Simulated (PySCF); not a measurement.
AsBH6OSi

```xyz
10

Si   -1.7952    0.2315   -0.0336
O    -0.5039   -0.6515   -0.4322
B     0.7767   -0.9336   -0.4346
As    2.1818    0.2171    0.4904
H    -2.6085   -0.6884    0.7600
H    -2.3706    0.5979   -1.3262
H    -1.4265    1.4209    0.7459
H     1.1099   -1.9367   -0.9716
H     1.5708    1.5190    0.0460
H     3.0743    0.2287   -0.7194
```

Geometry: GFN2-xTB.

Method: CAM-B3LYP/def2-SVPD, SCF density, gas phase (PySCF 2.14.0).

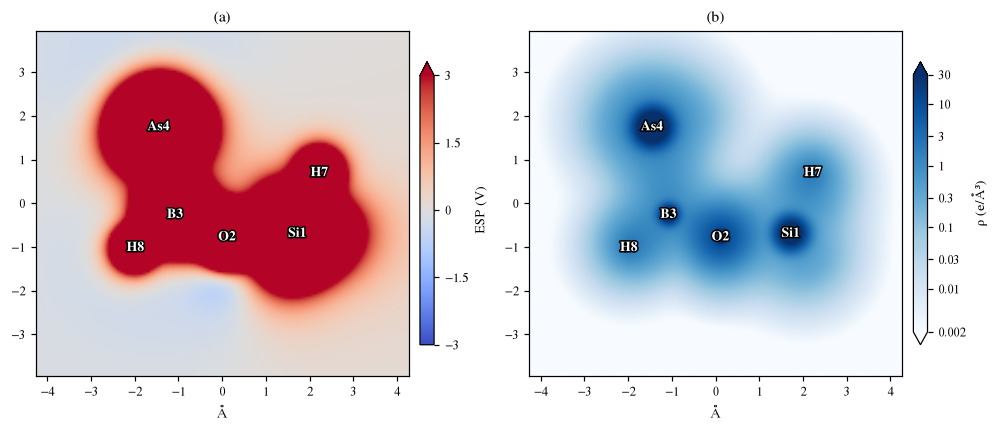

Figure 1. (a) electrostatic potential; (b) electron density on the plane of atoms As4, B3 and H8.

What do the fields say about this system?

Atoms in the plane: Si, O, B, As and H.
B–O (1.31 Å): ρ at the midpoint is about 2.3 e/Å³.
Si–O (1.61 Å): ρ at the midpoint is about 1.1 e/Å³.
B–As (2.04 Å): ρ is about 0.87 e/Å³ halfway.
B–H (1.19 Å): the density is about 1.3 e/Å³ at the midpoint.
Si–H (1.47 Å): ρ at the midpoint is about 0.8 e/Å³.
In this plane, outside the dense part of the molecule, the potential is most negative (−0.6 V) near O2.

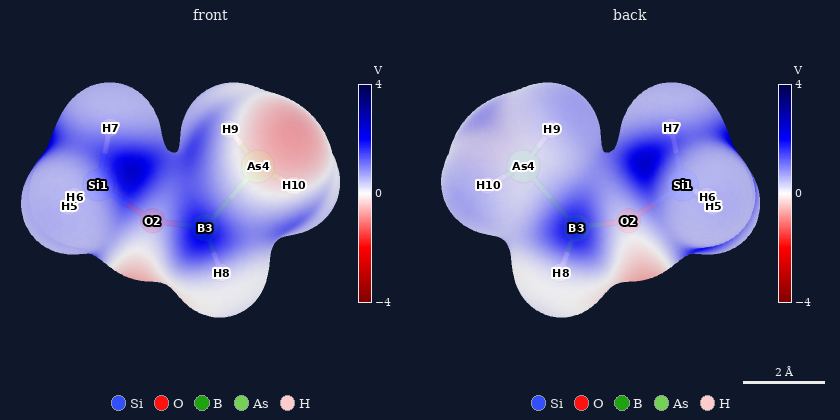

Figure 2. The molecular electrostatic potential painted on the density surface at 0.004 e/bohr³, seen from the front and from behind; red is negative and blue positive.

Where is the surface potential most negative and most positive?

The most negative region (about −0.7 V) lies over As4, the most positive (about +2.9 V) over Si1.

The TDDFT CAM-B3LYP/def2-SVPD run behind this (10 atoms in its input) took 57 s of wall time on one thread of Intel Xeon at 2.5 GHz, with a peak memory of 0.67 GiB. The host was shared with other jobs, which can slow a run.
